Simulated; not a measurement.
# MoS₂: infrared and Raman lines

A single layer of MoS₂ with a hexagonal cell, 3.1 Å from its lowest to its highest nuclei, a = 3.140 Å in the plane. Zone-centre modes computed with PBEsol from force constants that density-functional perturbation theory gave on 6 × 6 × 1 wavevectors. Each line is drawn with a width of 10 cm⁻¹, chosen for the plot; the lines are those of transverse modes.

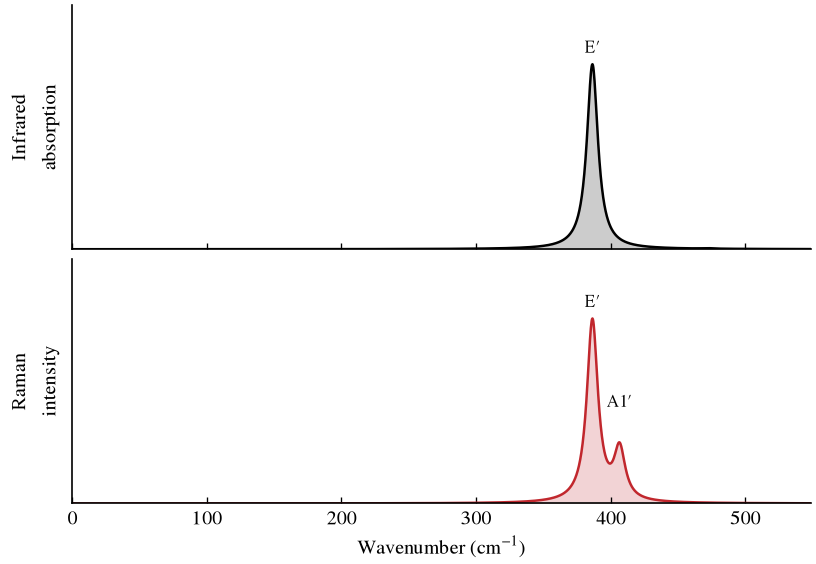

The primitive cell has three atoms, so there are 6 optical modes at the zone centre; they fall on four frequencies. Only the E′ mode at 386.5 cm⁻¹ shows in the infrared spectrum. The strongest Raman line is the E′ one at 386.5 cm⁻¹. The crystal lacks a centre of inversion, which lets a mode appear in both spectra: 386 cm⁻¹. The mode at 286 cm⁻¹ has next to no strength in either spectrum.

The run (DFPT phonons and Raman tensors, PBEsol, MoS2, 3 atoms, k-mesh 12×12×1, cutoff 420 eV, q-mesh 6×6×1) took 5.6 min on 8 threads of Arm Neoverse V2, shared host.
